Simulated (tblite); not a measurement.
# Geometry relaxation, with input and output: C₆H₁₄Si₃

C₆H₁₄Si₃, computed with GFN2-xTB geometry optimisation, gas phase (tblite 0.8.0).

It belongs to a series of runs on one base structure; here: SiH2 inserted into a C-C bond.

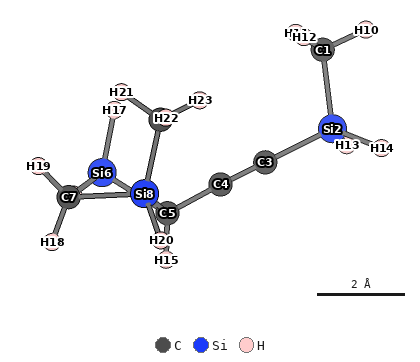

The structure as given in the input (ball-and-stick view, seen at a tilt; atoms are numbered from 1 in the order of the input).

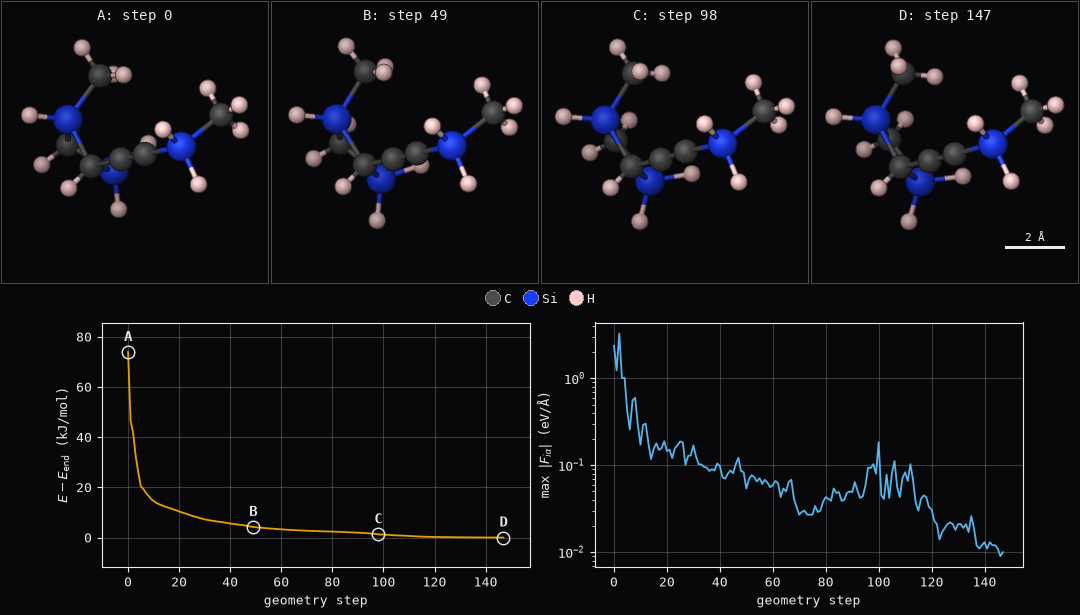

Frames of the relaxation (ball-and-stick view, seen at a tilt) above the curves, on which the letters mark them (steps are counted from 0).

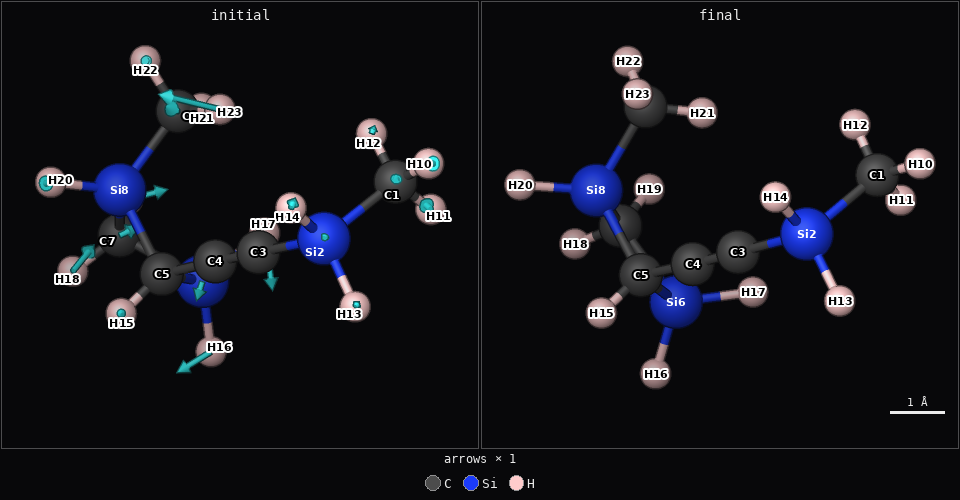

Before (left) and after (right) the relaxation, at one scale (ball-and-stick view, seen at a tilt). The teal arrows give the displacements, at true length. After 147 geometry steps the energy has fallen by 73.9 kJ/mol. The largest force component goes from 2.4 to 0.01 eV/Å. The largest move after the best rigid fit is that of H23, 1.43 Å. By element the largest moves are H 1.43 Å, C 0.53 Å, Si 0.41 Å. Among the contacts that change: C5–Si8 1.878 → 1.943 Å, C5–Si6 1.873 → 1.937 Å, Si8–C9 1.840 → 1.892 Å, C1–Si2 1.850 → 1.901 Å. Among the angles that change: Si6–C7–Si8 85.2° → 92.7°, C4–C5–H15 116.1° → 108.9°, H18–C7–H19 113.5° → 106.5°. (Atoms are counted from 1 in the order of the input.)

These pictures come from the run below.

## Input file
```
{"job": {"kind": "relax", "xc": "GFN2-xTB", "basis": "xTB"}, "charge": 0, "multiplicity": 1}
C      3.720500     1.140500    -0.372300
Si     3.370200    -0.500700     0.406800
C      1.597100    -0.865600     0.187100
C      0.421300    -1.104600     0.034300
C     -0.991300    -1.442000    -0.124800
Si    -1.666800    -0.830000    -1.761600
C     -3.265700    -0.512400    -0.817400
Si    -2.133300    -0.179200     0.668600
C     -1.563200     1.569800     0.629100
H      4.730400     1.462900    -0.043100
H      3.725100     1.113500    -1.474400
H      2.970400     1.894700    -0.010900
H      4.191500    -1.517900    -0.264100
H      3.759500    -0.537200     1.837100
H     -1.277200    -2.455500     0.158700
H     -1.808600    -1.810500    -2.805100
H     -1.002400     0.446000    -2.123800
H     -3.893900    -1.416900    -0.657400
H     -3.837800     0.366100    -1.161100
H     -2.591200    -0.712800     1.938000
H     -2.000400     2.056100    -0.297400
H     -1.993800     2.151700     1.500800
H     -0.465000     1.710800     0.654900
```

The first line tells a small driver script what to run in tblite; the rest is the geometry in Å.

Command:
```bash
OMP_NUM_THREADS=1 python <driver script> task.json out
```

## What the program printed
```
step      E/eV     max force
  0    -681.27437    2.414
  1    -681.55821    1.405
  2    -681.60946    3.377
  3    -681.70401    1.024
  4    -681.77171    1.034
  5    -681.82858    0.491
  6    -681.83920    0.302
  7    -681.85558    0.565
  8    -681.86738    0.604
  9    -681.88044    0.316
 10    -681.88918    0.202
 11    -681.89635    0.302
 12    -681.90161    0.309
 13    -681.90616    0.199
 14    -681.91035    0.148
 15    -681.91403    0.178
 16    -681.91724    0.203
 17    -681.92045    0.168
 18    -681.92416    0.175
 19    -681.92831    0.202
 20    -681.93236    0.151
 21    -681.93593    0.156
 22    -681.93916    0.154
 23    -681.94253    0.161
 24    -681.94632    0.182
 25    -681.95009    0.203
 26    -681.95330    0.186
 27    -681.95610    0.142
 28    -681.95899    0.130
 29    -681.96202    0.163
 30    -681.96478    0.171
 31    -681.96700    0.138
 32    -681.96891    0.111
 33    -681.97072    0.113
 34    -681.97229    0.111
 35    -681.97358    0.096
 36    -681.97483    0.090
 37    -681.97642    0.096
 38    -681.97841    0.123
 39    -681.98042    0.107
 40    -681.98198    0.098
 41    -681.98327    0.089
 42    -681.98460    0.085
 43    -681.98595    0.094
 44    -681.98733    0.122
 45    -681.98884    0.116
 46    -681.99068    0.124
 47    -681.99284    0.140
 48    -681.99485    0.094
 49    -681.99630    0.085
 50    -681.99731    0.060
 51    -681.99818    0.082
 52    -681.99913    0.089
 53    -682.00023    0.081
 54    -682.00144    0.069
 55    -682.00220    0.083
 56    -682.00300    0.067
 57    -682.00378    0.079
 58    -682.00462    0.068
 59    -682.00544    0.069
 60    -682.00621    0.068
 61    -682.00693    0.076
 62    -682.00761    0.075
 63    -682.00820    0.065
 64    -682.00876    0.066
 65    -682.00935    0.051
 66    -682.00999    0.067
 67    -682.01064    0.069
 68    -682.01123    0.047
 69    -682.01165    0.040
 70    -682.01189    0.029
 71    -682.01230    0.037
 72    -682.01262    0.035
 73    -682.01288    0.032
 74    -682.01307    0.034
 75    -682.01329    0.037
 76    -682.01358    0.044
 77    -682.01390    0.035
 78    -682.01419    0.036
 79    -682.01449    0.042
 80    -682.01483    0.052
 81    -682.01529    0.056
 82    -682.01588    0.051
 83    -682.01646    0.069
 84    -682.01694    0.061
 85    -682.01734    0.065
 86    -682.01777    0.042
 87    -682.01820    0.051
 88    -682.01886    0.063
 89    -682.01954    0.072
 90    -682.02016    0.062
 91    -682.02052    0.064
 92    -682.02101    0.060
 93    -682.02145    0.047
 94    -682.02226    0.045
 95    -682.02262    0.060
 96    -682.02381    0.094
 97    -682.02508    0.094
 98    -682.02683    0.108
 99    -682.02774    0.096
100    -682.02700    0.207
101    -682.02857    0.053
102    -682.02884    0.045
103    -682.02991    0.087
104    -682.03033    0.046
105    -682.03092    0.089
106    -682.03119    0.131
107    -682.03154    0.065
108    -682.03206    0.057
109    -682.03269    0.073
110    -682.03341    0.088
111    -682.03413    0.078
112    -682.03462    0.105
113    -682.03528    0.093
114    -682.03585    0.046
115    -682.03624    0.038
116    -682.03663    0.048
117    -682.03691    0.050
118    -682.03717    0.046
119    -682.03738    0.035
120    -682.03758    0.035
121    -682.03779    0.032
122    -682.03800    0.026
123    -682.03813    0.018
124    -682.03819    0.020
125    -682.03827    0.023
126    -682.03838    0.027
127    -682.03853    0.029
128    -682.03869    0.027
129    -682.03884    0.023
130    -682.03896    0.023
131    -682.03906    0.024
132    -682.03916    0.022
133    -682.03926    0.026
134    -682.03935    0.021
135    -682.03943    0.029
136    -682.03950    0.025
137    -682.03957    0.016
138    -682.03963    0.015
139    -682.03967    0.018
140    -682.03973    0.016
141    -682.03978    0.012
142    -682.03982    0.015
143    -682.03986    0.017
144    -682.03990    0.014
145    -682.03994    0.015
146    -682.03997    0.010
147    -682.03999    0.010
```

## Trajectory as extended XYZ (Å, eV, eV/Å), 4 of the 148 frames kept, from step=0 to step=147
```
23
Properties=species:S:1:pos:R:3:forces:R:3 step=0 energy=-681.27437
C     3.7205    1.1405   -0.3723    0.2670   1.5310  -0.0590
Si    3.3702   -0.5007    0.4068    0.1830  -1.0370   0.4680
C     1.5971   -0.8656    0.1871   -0.4440  -0.0820  -0.0150
C     0.4213   -1.1046    0.0343   -0.9030  -1.0780   0.1630
C    -0.9913   -1.4420   -0.1248    2.3710   0.3270   0.3170
Si   -1.6668   -0.8300   -1.7616   -0.0870   0.0190  -1.2460
C    -3.2657   -0.5124   -0.8174   -0.9490   0.5030   0.0500
Si   -2.1333   -0.1792    0.6686   -1.0420  -0.7430   1.1290
C    -1.5632    1.5698    0.6291   -0.2380   2.3570   0.1300
H     4.7304    1.4629   -0.0431   -0.6550   0.0830  -0.3050
H     3.7251    1.1135   -1.4744   -0.1310   0.1090   0.5920
H     2.9704    1.8947   -0.0109    0.8300  -0.5170  -0.5360
H     4.1915   -1.5179   -0.2641    0.0060  -0.1050  -0.0660
H     3.7595   -0.5372    1.8371   -0.1390   0.1150  -0.1240
H    -1.2772   -2.4555    0.1587    0.4740   0.0920  -0.1100
H    -1.8086   -1.8105   -2.8051    0.1160  -0.2460  -0.4780
H    -1.0024    0.4460   -2.1238   -0.1430  -0.4210  -0.1150
H    -3.8939   -1.4169   -0.6574    0.2740   0.9130  -0.3660
H    -3.8378    0.3661   -1.1611   -0.1870  -0.7720   0.1590
H    -2.5912   -0.7128    1.9380   -0.1750   0.0760   0.4490
H    -2.0004    2.0561   -0.2974    0.7670  -0.3730   1.0370
H    -1.9938    2.1517    1.5008    0.5620  -0.6360  -0.9540
H    -0.4650    1.7108    0.6549   -0.7590  -0.1140  -0.1230
23
Properties=species:S:1:pos:R:3:forces:R:3 step=49 energy=-681.99630
C     3.8048    1.2239   -0.3535    0.0100   0.0170  -0.0270
Si    3.3956   -0.4659    0.4051   -0.0100   0.0130   0.0160
C     1.6118   -0.7987    0.1305    0.0270  -0.0190  -0.0020
C     0.4438   -1.0644   -0.0364   -0.0030  -0.0390  -0.0440
C    -0.9386   -1.3473   -0.2058   -0.0040   0.0200   0.0830
Si   -1.7883   -1.0862   -1.9218   -0.0680   0.0340   0.0250
C    -3.2811   -0.3895   -0.9263    0.0110  -0.0140  -0.0150
Si   -2.2155   -0.1649    0.6567    0.0070  -0.0180   0.0190
C    -1.5438    1.5905    0.9092    0.0070  -0.0020  -0.0030
H     4.8369    1.5048   -0.1662    0.0200   0.0000  -0.0120
H     3.6552    1.2020   -1.4287    0.0110   0.0520  -0.0350
H     3.1723    2.0086    0.0519   -0.0080  -0.0060   0.0010
H     4.2142   -1.5099   -0.2300    0.0030  -0.0080  -0.0180
H     3.6787   -0.4308    1.8465    0.0020  -0.0050   0.0650
H    -1.1185   -2.3690    0.1406    0.0020  -0.0170  -0.0430
H    -2.0082   -2.3002   -2.7116   -0.0240  -0.0160   0.0310
H    -1.1373   -0.0749   -2.7543    0.0180   0.0160   0.0240
H    -4.0571   -1.1378   -0.7778    0.0070   0.0180  -0.0370
H    -3.7756    0.4912   -1.3272    0.0410  -0.0070   0.0010
H    -2.7521   -0.7097    1.9129   -0.0370   0.0050  -0.0010
H    -1.7057    2.2080    0.0314    0.0020   0.0010  -0.0060
H    -2.0200    2.0787    1.7532   -0.0250   0.0060  -0.0210
H    -0.4760    1.5685    1.1033    0.0100  -0.0320  -0.0020
23
Properties=species:S:1:pos:R:3:forces:R:3 step=98 energy=-682.02683
C     3.7342    1.3120   -0.4243   -0.0110   0.0030  -0.0160
Si    3.3299   -0.3706    0.3609    0.0310   0.0080  -0.0090
C     1.5456   -0.7524    0.1567    0.0920  -0.0080  -0.0100
C     0.4000   -1.1082    0.0055   -0.1030   0.0070   0.0320
C    -0.9776   -1.4366   -0.1442   -0.0130   0.0090  -0.0070
Si   -1.7723   -1.1843   -1.8914    0.0400   0.0120  -0.0200
C    -3.1926   -0.2410   -1.0152   -0.0230   0.0090   0.0280
Si   -2.2515   -0.2100    0.6600    0.0020  -0.0520   0.0280
C    -1.4479    1.4582    1.0441    0.0320   0.0660  -0.0310
H     4.7886    1.5524   -0.3123   -0.0210  -0.0060  -0.0020
H     3.5077    1.3124   -1.4871   -0.0020   0.0120   0.0000
H     3.1634    2.1154    0.0337   -0.0030  -0.0100   0.0000
H     4.1150   -1.4192   -0.3107    0.0290   0.0010   0.0100
H     3.6774   -0.3195    1.7912   -0.0180  -0.0130   0.0050
H    -1.1306   -2.4579    0.2126   -0.0050   0.0090  -0.0170
H    -2.1491   -2.4347   -2.5498   -0.0220  -0.0400  -0.0300
H    -0.9734   -0.3559   -2.7950   -0.0030  -0.0030   0.0300
H    -4.1172   -0.8121   -0.9772    0.0080   0.0170   0.0020
H    -3.4467    0.7303   -1.4317    0.0120  -0.0240  -0.0040
H    -2.9725   -0.7544    1.8232    0.0220   0.0140  -0.0380
H    -1.1622    1.9688    0.1274   -0.0010  -0.0270   0.0440
H    -2.1268    2.1072    1.5885    0.0380   0.0090   0.0140
H    -0.5462    1.3270    1.6370   -0.0800   0.0080  -0.0080
23
Properties=species:S:1:pos:R:3:forces:R:3 step=147 energy=-682.03999
C     3.5739    1.3247   -0.4793   -0.0020  -0.0020   0.0020
Si    3.3281   -0.3772    0.3310   -0.0050  -0.0030   0.0000
C     1.5640   -0.8561    0.1550   -0.0010   0.0000  -0.0010
C     0.4022   -1.1729    0.0391    0.0030   0.0020   0.0000
C    -0.9813   -1.4753   -0.1157    0.0040   0.0020   0.0040
Si   -1.7278   -1.2093   -1.8831   -0.0010  -0.0020   0.0040
C    -3.1022   -0.1615   -1.0522    0.0000   0.0010  -0.0010
Si   -2.2273   -0.2014    0.6579    0.0010  -0.0100   0.0010
C    -1.3925    1.4309    1.1260   -0.0030  -0.0010  -0.0020
H     4.6107    1.6444   -0.4199    0.0000  -0.0010   0.0010
H     3.2950    1.3041   -1.5292    0.0000   0.0030   0.0020
H     2.9675    2.0837    0.0073   -0.0030   0.0020  -0.0040
H     4.1884   -1.3669   -0.3374    0.0000  -0.0010  -0.0020
H     3.6838   -0.2937    1.7576    0.0000   0.0010   0.0020
H    -1.1639   -2.4888    0.2473    0.0020   0.0030  -0.0020
H    -2.1714   -2.4443   -2.5347   -0.0030   0.0030   0.0000
H    -0.8530   -0.4444   -2.7705    0.0010  -0.0020  -0.0010
H    -4.0744   -0.6474   -1.0534    0.0050   0.0040   0.0000
H    -3.2514    0.8273   -1.4772   -0.0020  -0.0030  -0.0030
H    -3.0259   -0.7419    1.7684    0.0010   0.0020  -0.0030
H    -0.7570    1.7820    0.3188    0.0020   0.0010   0.0000
H    -2.1231    2.2039    1.3421   -0.0010   0.0050   0.0030
H    -0.7671    1.3071    2.0040    0.0030  -0.0020   0.0000
```

## Key numbers

```tsv
quantity	value
outcome	converged
total energy	−682.0400 eV
hardware	1 CPU thread, shared host
wall time	3.1 s
peak memory	0.18 GiB
```

Hardware: one thread of Arm Neoverse N1. The machine was shared with other jobs.
